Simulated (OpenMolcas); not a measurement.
## How methods differ on BPH4 (SMILES BP)

The species is BPH4 (6 atoms), meant as a singlet with charge 0. As SMILES, `BP`. The coordinates come from a GFN2-xTB relaxation.

```xyz
6

B     0.0027   -0.8680    0.1189
P     0.3787    0.9288    0.2596
H    -0.7775   -1.3512    0.8429
H     0.6592   -1.5409   -0.5759
H     0.5991    1.3191   -1.0437
H    -0.8623    1.5122    0.3982
```

Each level gives the energy change with the B1–H3 bond stretched from 1.169 to 2.338 Å (eV). The values are calculated.

```csv
level,kind,program,value (eV),less FCI/STO-3G,CPU time (all runs)
HF/STO-3G (restricted),Hartree–Fock,OpenMolcas,7.18,+2.47,3 s
SVWN5/STO-3G (restricted),LDA,OpenMolcas,5.43,+0.72,9.3 s
PBE/STO-3G (restricted),GGA,OpenMolcas,5.23,+0.52,10 s
r2SCAN/STO-3G (restricted),meta-GGA,OpenMolcas,5.57,+0.86,12 s
M06-2X/STO-3G (restricted),hybrid meta-GGA,OpenMolcas,6.04,+1.33,12 s
B2PLYP/STO-3G (restricted),double hybrid,OpenMolcas,5.70,+0.99,8.9 s
CISD/STO-3G (restricted),coupled cluster or CI,OpenMolcas,5.17,+0.46,3.4 s
FCI/STO-3G,exact in the basis,OpenMolcas,4.71,0.00,2 min
```

FCI/STO-3G is exact within its basis and frozen core, so for wave-function methods in that basis the difference is their error; functionals converge differently with the basis, so for them it is only a difference. Spin-restricted single references rise too steeply as a bond breaks, Hartree–Fock most of all. The first shape isn't each level's own minimum. The values span 4.71 to 7.18 eV. All rows use very small basis sets, so even the best lies far from the true value. Times are those of the runs behind each value, whatever else they computed, on shared processors of several kinds: orders of magnitude only.

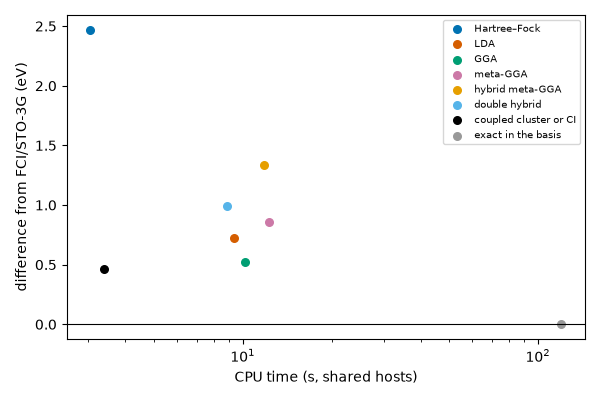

Difference from FCI/STO-3G against processor time, one point a level.

Hardware used for the timed runs behind this: one thread of Arm Neoverse V1 or Arm Neoverse V2. The hosts were shared with other jobs.
